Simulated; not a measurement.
## Single-point calculation of GaSb

The run: single-point calculation of GaSb (Fm-3m, 2 atoms in the cell). Method and program: DFT, PBEsol, all-electron datasets made for the crystal.

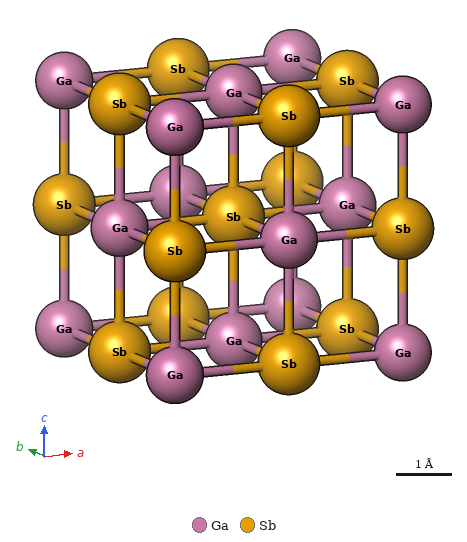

The structure as given in the input (ball-and-stick view of the cell 4 times as large as that of the calculation, set on its symmetry axes, seen at an oblique angle).

What the run reported

- outcome: refused by the program
- space group (tolerance 0.01 Å): Fm-3m (225)
- hardware: 1 thread of Intel Xeon (Sapphire Rapids), 64 GiB of memory available, shared host

Settings chosen away from the usual ones: crystal.symmetry = {"detect": false}. The program refused the input: “memory limit exceeded: the `scf loop` phase needs 3.57 GiB against the run's memory maximum of 2.00 GiB; largest carriers: site augmentations 2.62 GiB, ion tables 0.40 GiB, unmodelled-tail allowance 0.28 GiB, wavefunctions 0.19 GiB, plane-wave basis 0.03 GiB …”

The input
```yaml
crystal:
  lattice:
    - [0.0, 2.3337332486, 2.3337332486]
    - [2.3337332486, 0.0, 2.3337332486]
    - [2.3337332486, 2.3337332486, 0.0]
  atoms:
    - { symbol: Ga, position: [0.0, 0.0, 0.0] }
    - { symbol: Sb, position: [0.5, 0.5, 0.5] }
  symmetry: { detect: false }
kpoints:
  mp_grid: { grid: [13, 13, 13] }
scf:
  occupations: { method: fermi_dirac, width: 0.08 }
hamiltonian:
  xc: pbesol
  pseudopotentials: { kind: all_electron, datasets: crystal }
output:
  forces: true
  stress: true
  eigenvalues: true
```

Launched with:
```bash
dft run input.yaml --threads 1 --pin off --max-ram 2048MiB --backend cpu --events-out ev --progress --plain --runs-dir out
```

The program's output
```
hamiltonian.pseudopotentials.datasets: crystal makes datasets for this crystal and solves the spheres of its atoms anew in each pass: cutoff 380.0 eV, the density's 1520.0 eV; recipe 0d135738303a.33, for an error of 0.50 meV an atom under PBE, 1.0 meV for the cell; an energy difference from a run of another recipe may be off by several times the error for the cell, under r2SCAN by more, where some 0.1 meV an atom stays at smaller errors; Ga in spheres of 1.138 Å, 21 of its electrons in bands; Sb in spheres of 1.191 Å, 23 of its electrons in bands
Engine: dft, x86_64-unknown-linux-gnu
Pseudopotentials: kind: all_electron
Pseudopotential: Ga, paw, valence charge 21, recommended cutoff 380 eV (normal), crystal/all_electron/pbesol/scalar/gaussian/Ga, Koelling and Harmon's equation, gaussian nucleus
Pseudopotential: Sb, paw, valence charge 23, recommended cutoff 380 eV (normal), crystal/all_electron/pbesol/scalar/gaussian/Sb, Koelling and Harmon's equation, gaussian nucleus
Functional definition: PBEsol
  exchange = pbesol_x
  correlation = pbesol_c
Error: memory limit exceeded: the `scf loop` phase needs 3.57 GiB against the run's memory maximum of 2.00 GiB; largest carriers: site augmentations 2.62 GiB, ion tables 0.40 GiB, unmodelled-tail allowance 0.28 GiB, wavefunctions 0.19 GiB, plane-wave basis 0.03 GiB; this run sums exchange and correlation above basis.xc_grid: 1 (its plan line states the level, which a resume's fixed deck keeps): xc box scratch, where this phase holds it, is freed by typing basis.xc_grid: 1 where that is served, the dense box, on which forces and the stress change with where the atoms sit on the grid; above 1 it holds sets of fields, each of the dense FFT grid's size, one where xc_sum_sets_ram_shed is told, and more where that grid is small for the threads, which a lower --threads can ease, or where more sets divide its points along the first axis more evenly among the threads; basis.xc_grid: 2 can take less where it holds more than four sets; beside a kernel that the sum folds it holds no such fields, which stand under nonlocal-correlation fold; on files that bring a core charge a lower level frees more under converged xc re-evaluation or converged xc re-evaluation excess, where this phase holds it, and far more under ion tables or, behind the SCF, source scf tables, which hold that charge on the exchange–correlation grid, the cube of the level in points for each point of the dense grid (where the key is left out runs that use forces, runs that use the stress, dielectric runs by a finite field, finite-displacement phonons, runs of phonons.displacement_patterns under a GGA or a meta-GGA, phonons by method: dfpt, dielectric runs by the response, runs on support functions, runs on PAW files under a meta-GGA or a hybrid on one, runs at kind: all_electron or under a hybrid on a GGA, runs under a text's formulas of a gradient, and runs on PAW files that evaluate rPW86 or Becke's exchange or LYP's correlation can take a finer level, which can go by the root key accuracy; a number is taken as typed; a frozen pass over a finer state takes that state's level too); a lower level also moves a phonon response's frequencies, a U that a linear-response series measures and a field's Born charges, by the response (dielectric, § Limitations, in the input reference) or by a finite field; with basis.ecutrho_ratio left out a phonons.method: dfpt run under a GGA can take a denser grid at level 1, and more memory; under checkpoint.post_process_only, output.atomic_orbital_hamiltonian's pass stands at its saved state's level: that level is lowered only in the run that saves the state, and a lower --threads takes less chiefly on a dense grid that is small for the threads; wavefunction blocks cannot be spilled: a run that solves its atoms' spheres anew in each pass reads every wavefunction block at once
with nothing else changed it takes a maximum of at least 3.58 GiB, with nothing to spare, and 3.94 GiB leaves up to a tenth: --max-ram 3.94GiB where that set the maximum, else more of the term that did, and with no share typed, where 3.94 GiB is over 0.88 of the host's memory or its container's limit, a share of 0.88 or more that holds the maximum too (--max-ram-frac F), where one does; The budget is ten elevenths of this run's memory maximum, which was set by `override`, `--max-ram`. Only more of that lifts it, as far as the next of its terms, where there is one: `probe`, the memory found free on the host or within its container's limit (plus what this process already holds); `hard-limit-fraction`, `--max-ram-frac`'s share of the host's memory or its container's limit, at most the whole. Or run on fewer --threads (every phase holds memory for each worker), or reduce the deck (k-points, bands, cutoff, basis.xc_grid; a resume cannot: its deck is fixed); --dry-run prints the memory plan (there is none under scf.eigensolver.kind: dense, nor of a phonons: deck that is refused for the q-mesh of its integrals; under relax.cell it leaves out what runs after the relaxation; the manual's page Python interface lists what else it leaves out, under The engine at run.memory_plan())
```

Timing: the run behind this (2 atoms in its input) lasted 0.91 s of wall time on one thread of Intel Xeon Platinum 8488C (Sapphire Rapids). The machine was shared, and the program was a development build.
